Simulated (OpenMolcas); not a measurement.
Run report: CH$_{4}$F$_{2}$OSi, excited-state calculation (part 1 of 3)

The run: excited-state calculation of CH$_{4}$F$_{2}$OSi, SMILES C[Si](O)(F)F. Method and program: CASPT2/ANO-L-VDZP (OpenMolcas 26.06).

Some settings of this run were made unusual or wrong on purpose. The geometry comes from this level: PBE0-D4/def2-TZVP.

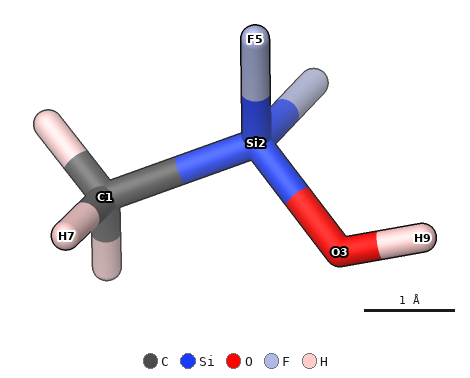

Fig. 1: The structure as given in the input (stick view, seen at a tilt; atoms are numbered from 1 in the order of the input). Bond lengths as drawn: C–H 1.09 Å, C–Si 1.83 Å, F–Si 1.59 Å, H–O 0.96 Å and O–Si 1.62 Å.

Outcome:

```csv
quantity,value
outcome,converged
total energy,−604.003926 hartree
CASSCF energy,−603.181030 hartree
basis functions,94
hardware,"1 thread of AMD EPYC (Zen 3), 192 GiB of memory available, shared host"
wall time,14 s
peak memory,0.085 GiB
```

Some settings of this run were drawn to be unusual or wrong (ipea set to 3.0 (from default)). It converged; results that depend on the unusual settings are not reference values.

Input file:
```
* CH4F2OSi CASPT2
>>> EXPORT MOLCAS_PRINT=2

&GATEWAY
  Coord
  9
  angstrom
  C       -1.189400       0.338900      -0.162200
  Si       0.580100      -0.130700      -0.192500
  O        1.083400      -0.479900       1.308000
  F        0.827400      -1.374000      -1.151900
  F        1.471900       1.032700      -0.807900
  H       -1.795500      -0.480100       0.229600
  H       -1.342100       1.213300       0.473300
  H       -1.540100       0.577500      -1.168100
  H        1.992700      -0.743900       1.454700
  Basis = ANO-L-VDZP
  Group = NoSym
  RICD

&SEWARD

&RASSCF
  FileOrb = $CurrDir/step2.RasOrb
  Spin = 1
  Nactel = 4 0 0
  Inactive = 23
  Ras2 = 4
  CIRoot = 3 3 1
  OrbListing = Nothing

&CASPT2
  Multistate = all
  IPEA = 3
```

Launched with:
```bash
export MOLCAS_MEM=1860
pymolcas step13.inp > step13.log
```

Log:
```
--- Start Module: gateway ---

                                              &GATEWAY

                       available to each process: 1.9 GB of memory, 1 thread

++    Symmetry information:
      ---------------------

                    Character Table for C1

                             E
                    a        1  x, y, xy, Rz, z, xz, Ry, yz, Rx, I
--

++    Basis set information:
      ----------------------

      Basis set label: C.ANO-L...3S2P1D.

      Electronic valence basis set:
      ------------------
      Associated Effective Charge   6.000000 au
      Associated Actual Charge      6.000000 au
      Nuclear Model: Point charge

      Shell  nPrim  nBasis  Cartesian Spherical Contaminant
         s      14       3        X
         p       9       2        X
         d       4       1                 X

      Basis set label: SI.ANO-L...4S3P1D.

      Electronic valence basis set:
      ------------------
      Associated Effective Charge  14.000000 au
      Associated Actual Charge     14.000000 au
      Nuclear Model: Point charge

      Shell  nPrim  nBasis  Cartesian Spherical Contaminant
         s      17       4        X
         p      12       3        X
         d       5       1                 X

      Basis set label: O.ANO-L...3S2P1D.

      Electronic valence basis set:
      ------------------
      Associated Effective Charge   8.000000 au
      Associated Actual Charge      8.000000 au
      Nuclear Model: Point charge

      Shell  nPrim  nBasis  Cartesian Spherical Contaminant
         s      14       3        X
         p       9       2        X
         d       4       1                 X

      Basis set label: F.ANO-L...3S2P1D.

      Electronic valence basis set:
      ------------------
      Associated Effective Charge   9.000000 au
      Associated Actual Charge      9.000000 au
      Nuclear Model: Point charge

      Shell  nPrim  nBasis  Cartesian Spherical Contaminant
         s      14       3        X
         p       9       2        X
         d       4       1                 X

      Basis set label: H.ANO-L...2S1P.

      Electronic valence basis set:
      ------------------
      Associated Effective Charge   1.000000 au
      Associated Actual Charge      1.000000 au
      Nuclear Model: Point charge

      Shell  nPrim  nBasis  Cartesian Spherical Contaminant
         s       8       2        X
         p       4       1        X
--

++    Molecular structure info:
      -------------------------

                    ************************************************
                    **** Cartesian Coordinates / bohr, angstrom ****
                    ************************************************

     Center  Label                x              y              z                     x              y              z
        1      C1              -2.247640       0.640428      -0.306514             -1.189400       0.338900      -0.162200
        2      SI2              1.096230      -0.246987      -0.363772              0.580100      -0.130700      -0.192500
        3      O3               2.047329      -0.906880       2.471762              1.083400      -0.479900       1.308000
        4      F4               1.563559      -2.596484      -2.176776              0.827400      -1.374000      -1.151900
        5      F5               2.781488       1.951520      -1.526710              1.471900       1.032700      -0.807900
        6      H6              -3.393003      -0.907258       0.433881             -1.795500      -0.480100       0.229600
        7      H7              -2.536201       2.292805       0.894407             -1.342100       1.213300       0.473300
        8      H8              -2.910367       1.091317      -2.207389             -1.540100       0.577500      -1.168100
        9      H9               3.765657      -1.405767       2.748985              1.992700      -0.743900       1.454700

                    ***************************************
                    *    InterNuclear Distances / bohr    *
                    ***************************************

               1 C1            2 SI2           3 O3            4 F4            5 F5            6 H6
    1 C1       0.000000
    2 SI2      3.460094        0.000000
    3 O3       5.344131        3.062728        0.000000
    4 F4       5.338607        3.004249        4.969677        0.000000
    5 F5       5.338536        3.004322        4.969629        4.752923        0.000000
    6 H6       2.062855        4.607106        5.809490        5.851199        7.081022        0.000000
    7 H7       2.062966        4.607398        5.808165        7.081338        5.852871        3.344636
    8 H8       2.062968        4.608992        7.103942        5.798002        5.796593        3.347170
    9 H9       7.048598        4.261205        1.810633        5.525410        5.524629        7.540201

               7 H7            8 H8            9 H9
    7 H7       0.000000
    8 H8       3.347344        0.000000
    9 H9       7.538721        8.681611        0.000000

                    *******************************************
                    *    InterNuclear Distances / angstrom    *
                    *******************************************

               1 C1            2 SI2           3 O3            4 F4            5 F5            6 H6
    1 C1       0.000000
    2 SI2      1.831003        0.000000
    3 O3       2.827992        1.620726        0.000000
    4 F4       2.825069        1.589780        2.629840        0.000000
    5 F5       2.825032        1.589819        2.629814        2.515138        0.000000
    6 H6       1.091616        2.437975        3.074250        3.096321        3.747115        0.000000
    7 H7       1.091674        2.438130        3.073549        3.747283        3.097206        1.769905
    8 H8       1.091675        2.438973        3.759244        3.068171        3.067425        1.771246
    9 H9       3.729957        2.254933        0.958146        2.923921        2.923508        3.990103

               7 H7            8 H8            9 H9
    7 H7       0.000000
    8 H8       1.771338        0.000000
    9 H9       3.989319        4.594111        0.000000

                    **************************************
                    *    Valence Bond Angles / degree    *
                    **************************************
                          Atom centers                 Phi
                      6 H6       1 C1       7 H7       108.32
                      6 H6       1 C1       8 H8       108.44
                      7 H7       1 C1       8 H8       108.45
--

            Nuclear Potential Energy            263.48915649 au

--- Stop Module: gateway /rc=_RC_ALL_IS_WELL_ ---
--- Module gateway spent 1 second ---

--- Start Module: seward ---

                                              &SEWARD

                       available to each process: 1.9 GB of memory, 1 thread

               SEWARD will generate:
                  Multipole Moment integrals up to order  2
                  Kinetic Energy integrals
                  Nuclear Attraction integrals (point charge)
                  One-Electron Hamiltonian integrals
                  Velocity integrals
                  Orbital angular momentum around (  1.1620  -0.2541  -0.4367 )
                  Velocity quadrupole around (  1.1620  -0.2541  -0.4367 )
                  RI decomposed two-electron repulsion integrals stored Cholesky style
                   - acCD auxiliary basis
                   - CD Threshold:   1.00E-04

                   Integrals are discarded if absolute value <: 1.00E-14
                   Integral cutoff threshold is set to       <: 1.00E-16

            Nuclear Potential Energy            263.48915649 au

      Basis set specifications :
      Symmetry species         a
      Basis functions           94

--- Stop Module: seward /rc=_RC_ALL_IS_WELL_ ---
--- Module seward spent 2 seconds ---

--- Start Module: rasscf ---

                                              &RASSCF

                       available to each process: 1.9 GB of memory, 1 thread

      Header of the ONEINT file:
      --------------------------

      OrdInt status: non-squared

      Cartesian coordinates in angstrom:
      -----------------------------------------------------
      No.  Label        X            Y            Z
      -----------------------------------------------------
       1   C1        -1.18940000   0.33890000  -0.16220000
       2   SI2        0.58010000  -0.13070000  -0.19250000
       3   O3         1.08340000  -0.47990000   1.30800000
       4   F4         0.82740000  -1.37400000  -1.15190000
       5   F5         1.47190000   1.03270000  -0.80790000
       6   H6        -1.79550000  -0.48010000   0.22960000
       7   H7        -1.34210000   1.21330000   0.47330000
       8   H8        -1.54010000   0.57750000  -1.16810000
       9   H9         1.99270000  -0.74390000   1.45470000
      -----------------------------------------------------
      Nuclear repulsion energy =  263.48915649

++    Wave function specifications:
      -----------------------------

      Number of closed shell electrons          46
      Number of electrons in active shells       4
      Max number of holes in RAS1 space          0
      Max nr of electrons in RAS3 space          0
      Number of inactive orbitals               23
      Number of active orbitals                  4
      Number of secondary orbitals              67
      Spin quantum number                      0.0
      State symmetry                             1
--

++    Orbital specifications:
      -----------------------

      Symmetry species                           1
                                                 a
      Frozen orbitals                            0
      Inactive orbitals                         23
      Active orbitals                            4
      RAS1 orbitals                              0
      RAS2 orbitals                              4
      RAS3 orbitals                              0
      Secondary orbitals                        67
      Deleted orbitals                           0
      Number of basis functions                 94
--

++    CI expansion specifications:
      ----------------------------

      Number of CSFs                            20
      Number of spin combinations               21
      Number of determinants                    36
      Number of root(s) required                 3
      Root chosen for geometry opt.              3
      CI roots used                              1     2     3
      weights                                0.333 0.333 0.333
      highest root included in the CI            3
      max. size of the explicit Hamiltonian     20
--

++    Optimization specifications:
      ----------------------------

      RASSCF algorithm: LK RI/DF
      Maximum number of macro iterations       200
      Maximum number of SX iterations          100
      Threshold for RASSCF energy            1.000E-08
      Threshold for max MO rotation          1.000E-01
      Threshold for max BLB element          1.000E-04
      Level shift parameter                  5.000E-01
      Make Quasi-Newton update
--

      The MO-coefficients are taken from the file:
      step2.RasOrb
      Title: RASSCF average (pseudo-natural) orbitals

      Total molecular charge    0.00

      ************************************************************************************************************************
      *                                            Wave function control section                                             *
      ************************************************************************************************************************

                                         RASSCF iterations: Energy and convergence statistics
                                         ----------------------------------------------------
```
